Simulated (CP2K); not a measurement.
# NEXAFS of 2-pyridone from linear-response TDDFT, part 2 of 2

Aim: the absorption lines of gas-phase 2-pyridone (O K edge), atom by atom, and how they depend on functional, basis and the core-level correction.

CP2K 2026.2; core excitations of 2-pyridone by linear-response TDDFT with core-valence separation.

So far. Step 4 (GW2X correction, O K edge): Against PBEh(45%) in aug-cc-pVDZ, the leading line moves by +4.45 eV, to 531.73 eV. Step 5 (Another basis, O K edge): Against PBEh(45%) in aug-cc-pVDZ, the leading line moves by -0.63 eV, to 526.65 eV; the strength of O1's goes from 0.0303 to 0.0321.

## Step 6: Full TDDFT, O K edge

Level of this step: core excitations by linear-response TDDFT with core-valence separation, all-electron GAPW, PBEh(45%) (CP2K).

Changed: the Tamm–Dancoff approximation dropped. The orbitals of the earlier run with this functional and basis are copied in, so most of the SCF is skipped.

run.inp

```
&GLOBAL
  PROJECT mol
  RUN_TYPE ENERGY
  PRINT_LEVEL LOW
  PREFERRED_DIAG_LIBRARY SCALAPACK
&END GLOBAL
&FORCE_EVAL
  &DFT
    BASIS_SET_FILE_NAME EMSL_BASIS_SETS
    POTENTIAL_FILE_NAME POTENTIAL
    AUTO_BASIS RI_XAS MEDIUM
    CHARGE 0
    &MGRID
      CUTOFF 300
      REL_CUTOFF 50
      NGRIDS 5
    &END MGRID
    &QS
      METHOD GAPW
    &END QS
    &POISSON
      PERIODIC NONE
      PSOLVER WAVELET
    &END POISSON
    &SCF
      SCF_GUESS RESTART
      EPS_SCF 1.0E-07
      MAX_SCF 60
    &END SCF
    &XC
      &XC_FUNCTIONAL
        &HYB_GGA_XC_PBEH
          _BETA 0.45
        &END HYB_GGA_XC_PBEH
      &END XC_FUNCTIONAL
      &HF
        FRACTION 0.45
        &MEMORY
          MAX_MEMORY 6000
        &END MEMORY
      &END HF
    &END XC
    &XAS_TDP
      &DONOR_STATES
        DEFINE_EXCITED BY_INDEX
        ATOM_LIST 1
        STATE_TYPES 1s
        N_SEARCH 7
        LOCALIZE
      &END DONOR_STATES
      TAMM_DANCOFF F
      N_EXCITED 30
      GRID O 150 200
      &KERNEL
        RI_REGION 3
        &XC_FUNCTIONAL
          &HYB_GGA_XC_PBEH
            _BETA 0.45
          &END HYB_GGA_XC_PBEH
        &END XC_FUNCTIONAL
        &EXACT_EXCHANGE
          FRACTION 0.45
        &END EXACT_EXCHANGE
      &END KERNEL
    &END XAS_TDP
    &LOCALIZE
    &END LOCALIZE
  &END DFT
  &SUBSYS
    &CELL
      ABC 14 14 14
      PERIODIC NONE
    &END CELL
    &TOPOLOGY
      &CENTER_COORDINATES
      &END CENTER_COORDINATES
    &END TOPOLOGY
    &COORD
      O     2.660069    0.353384    0.095500
      C     1.425871    0.245821    0.049532
      C     0.450431    1.317653    0.032192
      C    -0.897985    1.068396   -0.015572
      C    -1.409555   -0.260234   -0.051092
      C    -0.514035   -1.296051   -0.035962
      N     0.826544   -1.044221    0.009034
      H     0.848313    2.329646    0.062003
      H    -1.597403    1.905434   -0.026319
      H    -2.476538   -0.460662   -0.087752
      H    -0.808044   -2.344199   -0.057229
      H     1.492332   -1.814967    0.025665
    &END COORD
    &KIND O
      BASIS_SET aug-cc-pVDZ
      POTENTIAL ALL
    &END KIND
    &KIND C
      BASIS_SET aug-cc-pVDZ
      POTENTIAL ALL
    &END KIND
    &KIND N
      BASIS_SET aug-cc-pVDZ
      POTENTIAL ALL
    &END KIND
    &KIND H
      BASIS_SET aug-cc-pVDZ
      POTENTIAL ALL
    &END KIND
  &END SUBSYS
&END FORCE_EVAL
```

On the command line:

```console
> OMP_NUM_THREADS=4 cp2k.psmp -i run.inp -o run.out
```

Numbers of over 12 decimals in the logs are rounded to 6 here.

What it wrote:

```text
 [... SCF ...]
 Total energy:                                              -323.212834
 [...]
  # Start of calculations for donor state of type 1s for atom   1 of kind O
    The following localized MO(s) have been associated with the donor state(s)
    based on the overlap with the components of a minimal STO basis:
                                             Spin   MO index     overlap(sum)
                                                1          1          0.99550
    The next best overlap for spin 1 is 0.00000 for MO with index    1
    Mulliken population analysis retricted to the associated MO(s) yields:
                                                  Spin  MO index     charge
                                                     1         1      0.996
    Calculations done:
    First singlet XAS excitation energy (eV):                527.277714
  !===========================================================================!
  !     End of TDDFPT driven X-rays absorption spectroscopy calculations      !
  !===========================================================================!
 ENERGY| Total FORCE_EVAL ( QS ) energy [hartree]           -323.212834
```

Wall time 17 s (4 threads of Arm Neoverse V2, shared host); peak memory 2.6 GiB; 46 s of CPU time.

Against PBEh(45%) in aug-cc-pVDZ, the leading lines stay where they were.

## Step 7: Scalar relativity, O K edge

Changed: relativity from none to ZORA.

run.inp

```
&GLOBAL
  PROJECT mol
  RUN_TYPE ENERGY
  PRINT_LEVEL LOW
  PREFERRED_DIAG_LIBRARY SCALAPACK
&END GLOBAL
&FORCE_EVAL
  &DFT
    BASIS_SET_FILE_NAME EMSL_BASIS_SETS
    POTENTIAL_FILE_NAME POTENTIAL
    AUTO_BASIS RI_XAS MEDIUM
    CHARGE 0
    &MGRID
      CUTOFF 300
      REL_CUTOFF 50
      NGRIDS 5
    &END MGRID
    &QS
      METHOD GAPW
    &END QS
    &POISSON
      PERIODIC NONE
      PSOLVER WAVELET
    &END POISSON
    &SCF
      SCF_GUESS ATOMIC
      EPS_SCF 1.0E-07
      MAX_SCF 60
    &END SCF
    &RELATIVISTIC
      METHOD ZORA
      ZORA_TYPE MP
      TRANSFORMATION ATOM
    &END RELATIVISTIC
    &XC
      &XC_FUNCTIONAL
        &HYB_GGA_XC_PBEH
          _BETA 0.45
        &END HYB_GGA_XC_PBEH
      &END XC_FUNCTIONAL
      &HF
        FRACTION 0.45
        &MEMORY
          MAX_MEMORY 6000
        &END MEMORY
      &END HF
    &END XC
    &XAS_TDP
      &DONOR_STATES
        DEFINE_EXCITED BY_INDEX
        ATOM_LIST 1
        STATE_TYPES 1s
        N_SEARCH 7
        LOCALIZE
      &END DONOR_STATES
      TAMM_DANCOFF T
      N_EXCITED 30
      GRID O 150 200
      &KERNEL
        RI_REGION 3
        &XC_FUNCTIONAL
          &HYB_GGA_XC_PBEH
            _BETA 0.45
          &END HYB_GGA_XC_PBEH
        &END XC_FUNCTIONAL
        &EXACT_EXCHANGE
          FRACTION 0.45
        &END EXACT_EXCHANGE
      &END KERNEL
    &END XAS_TDP
    &LOCALIZE
    &END LOCALIZE
  &END DFT
  &SUBSYS
    &CELL
      ABC 14 14 14
      PERIODIC NONE
    &END CELL
    &TOPOLOGY
      &CENTER_COORDINATES
      &END CENTER_COORDINATES
    &END TOPOLOGY
    &COORD
      O     2.660069    0.353384    0.095500
      C     1.425871    0.245821    0.049532
      C     0.450431    1.317653    0.032192
      C    -0.897985    1.068396   -0.015572
      C    -1.409555   -0.260234   -0.051092
      C    -0.514035   -1.296051   -0.035962
      N     0.826544   -1.044221    0.009034
      H     0.848313    2.329646    0.062003
      H    -1.597403    1.905434   -0.026319
      H    -2.476538   -0.460662   -0.087752
      H    -0.808044   -2.344199   -0.057229
      H     1.492332   -1.814967    0.025665
    &END COORD
    &KIND O
      BASIS_SET aug-cc-pVDZ
      POTENTIAL ALL
    &END KIND
    &KIND C
      BASIS_SET aug-cc-pVDZ
      POTENTIAL ALL
    &END KIND
    &KIND N
      BASIS_SET aug-cc-pVDZ
      POTENTIAL ALL
    &END KIND
    &KIND H
      BASIS_SET aug-cc-pVDZ
      POTENTIAL ALL
    &END KIND
  &END SUBSYS
&END FORCE_EVAL
```

What it wrote:

```text
 [... SCF ...]
 Total energy:                                              -323.428334
 [...]
  # Start of calculations for donor state of type 1s for atom   1 of kind O
    The following localized MO(s) have been associated with the donor state(s)
    based on the overlap with the components of a minimal STO basis:
                                             Spin   MO index     overlap(sum)
                                                1          1          0.99292
    The next best overlap for spin 1 is 0.00000 for MO with index    1
    Mulliken population analysis retricted to the associated MO(s) yields:
                                                  Spin  MO index     charge
                                                     1         1      0.993
    Calculations done:
    First singlet XAS excitation energy (eV):                528.227575
  !===========================================================================!
  !     End of TDDFPT driven X-rays absorption spectroscopy calculations      !
  !===========================================================================!
 ENERGY| Total FORCE_EVAL ( QS ) energy [hartree]           -323.428334
```

It took 62 s on 4 threads; peak memory 2.6 GiB.

Against PBEh(45%) in aug-cc-pVDZ, the leading line moves by +0.95 eV, to 528.23 eV.

## Step 8: A changed run, O K edge

In this try the input is made faulty on purpose, to show what that does.

run.inp

```
&GLOBAL
  PROJECT mol
  RUN_TYPE ENERGY
  PRINT_LEVEL LOW
  PREFERRED_DIAG_LIBRARY SCALAPACK
&END GLOBAL
&FORCE_EVAL
  &DFT
    BASIS_SET_FILE_NAME EMSL_BASIS_SETS
    POTENTIAL_FILE_NAME POTENTIAL
    AUTO_BASIS RI_XAS MEDIUM
    CHARGE 0
    &MGRID
      CUTOFF 300
      REL_CUTOFF 50
      NGRIDS 5
    &END MGRID
    &QS
      METHOD GAPW
    &END QS
    &POISSON
      PERIODIC NONE
      PSOLVER WAVELET
    &END POISSON
    &SCF
      SCF_GUESS ATOMIC
      EPS_SCF 1.0E-07
      MAX_SCF 60
    &END SCF
    &XC
      &XC_FUNCTIONAL
        &HYB_GGA_XC_PBEH
          _BETA 0.45
        &END HYB_GGA_XC_PBEH
      &END XC_FUNCTIONAL
      &HF
        FRACTION 0.45
        &MEMORY
          MAX_MEMORY 6000
        &END MEMORY
      &END HF
    &END XC
    &XAS_TDP
      &DONOR_STATES
        DEFINE_EXCITED BY_INDEX
        ATOM_LIST 1
        STATE_TYPES 1s
        N_SEARCH 7
        LOCALIZE
      &END DONOR_STATES
      TAMM_DANCOFF T
      N_EXCITED 30
      GRID O 150 200
      &KERNEL
        RI_REGION 3
        &XC_FUNCTIONAL
          &HYB_GGA_XC_PBEH
            _BETA 0.45
          &END HYB_GGA_XC_PBEH
        &END XC_FUNCTIONAL
        &EXACT_EXCHANGE
          FRACTION 0.45
        &END EXACT_EXCHANGE
      &END KERNEL
    &END XAS_TDP
    &LOCALIZE
    &END LOCALIZE
  &END DFT
  &SUBSYS
    &CELL
      ABC 14 14 14
      PERIODIC NONE
    &END CELL
    &TOPOLOGY
      &CENTER_COORDINATES
      &END CENTER_COORDINATES
    &END TOPOLOGY
    &COORD
      O     2.660069    0.353384    0.095500
      C     1.425871    0.245821    0.049532
      C     0.450431    1.317653    0.032192
      C    -0.897985    1.068396   -0.015572
      C    -1.409555   -0.260234   -0.051092
      C    -0.514035   -1.296051   -0.035962
      N     0.826544   -1.044221    0.009034
      H     0.848313    2.329646    0.062003
      H    -1.597403    1.905434   -0.026319
      H    -2.476538   -0.460662   -0.087752
      H    -0.808044   -2.344199   -0.057229
      H     1.492332   -1.814967    0.025665
    &END COORD
    &KIND O
      BASIS_SET 3-21G*
      POTENTIAL ALL
    &END KIND
    &KIND C
      BASIS_SET 3-21G*
      POTENTIAL ALL
    &END KIND
    &KIND N
      BASIS_SET 3-21G*
      POTENTIAL ALL
    &END KIND
    &KIND H
      BASIS_SET 3-21G*
      POTENTIAL ALL
    &END KIND
  &END SUBSYS
&END FORCE_EVAL
```

What it wrote:

```text
 [... SCF ...]
 Total energy:                                              -321.385500
 [...]
  # Start of calculations for donor state of type 1s for atom   1 of kind O
    The following localized MO(s) have been associated with the donor state(s)
    based on the overlap with the components of a minimal STO basis:
                                             Spin   MO index     overlap(sum)
                                                1          1          0.99439
    The next best overlap for spin 1 is 0.00000 for MO with index    1
    Mulliken population analysis retricted to the associated MO(s) yields:
                                                  Spin  MO index     charge
                                                     1         1      0.995
    Calculations done:
    First singlet XAS excitation energy (eV):                524.344629
  !===========================================================================!
  !     End of TDDFPT driven X-rays absorption spectroscopy calculations      !
  !===========================================================================!
 ENERGY| Total FORCE_EVAL ( QS ) energy [hartree]           -321.385500
```

The job ended after 32 s (4 threads; peak memory 1.7 GiB; 60 s of CPU time).

The input has a fault: the basis is far too small. Against PBEh(45%) in aug-cc-pVDZ, the leading line moves by -2.93 eV, to 524.35 eV; the strength of O1's goes from 0.0303 to 0.0331. The next line of O1 over the strength cut lies 2.53 eV higher, against 2.18.

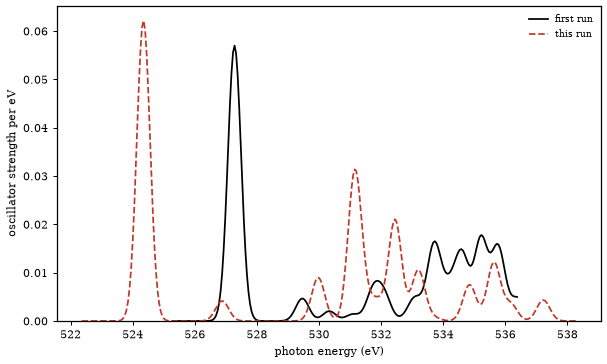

This run beside the first.

## Step 9: The O K edge level by level

```csv
level,exact exchange (%),O1 (eV)
PBEh(45%),45,527.28
PBEh(45%) + GW2X,45,531.73
```

Leading lines.

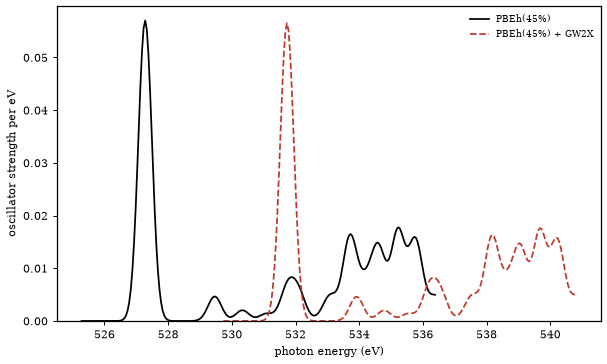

The spectrum at each level.

## Step 10: What came out

| Quantity | Value |
| --- | --- |
| O 1s ionisation energy, PBEh(45%) + GW2X | O1 536.38 eV |
| O K edge, leading lines, PBEh(45%) + GW2X | O1 531.73 eV |

ZORA raises the O K line by 0.95 eV in this basis. Not shown: BHandHLYP at the O K edge, which gave a spurious low root or one that runs against the share of exact exchange. Lines are vertical, at one geometry, with no vibrational structure. GW2X ionisation energies and lines can be off by 1 to 2 eV either way, and a good line position may hide errors that cancel. These values hold no scalar relativity, about 0.4 eV for O 1s. Rydberg lines, and the discretised continuum above threshold, depend on the basis and the box.

[Banner, clock and machine lines of the logs are left out without a mark of their own.]

[Logs are printed without paths, hosts, clocks, repeated set-up lines and the standing remarks that a program may print on its own settings, such as how far it seeks lower states.]

[Hosts, paths, dates, database ids (printed as entryN), source tags and the programs' standing remarks are cut or masked in the printed files.]
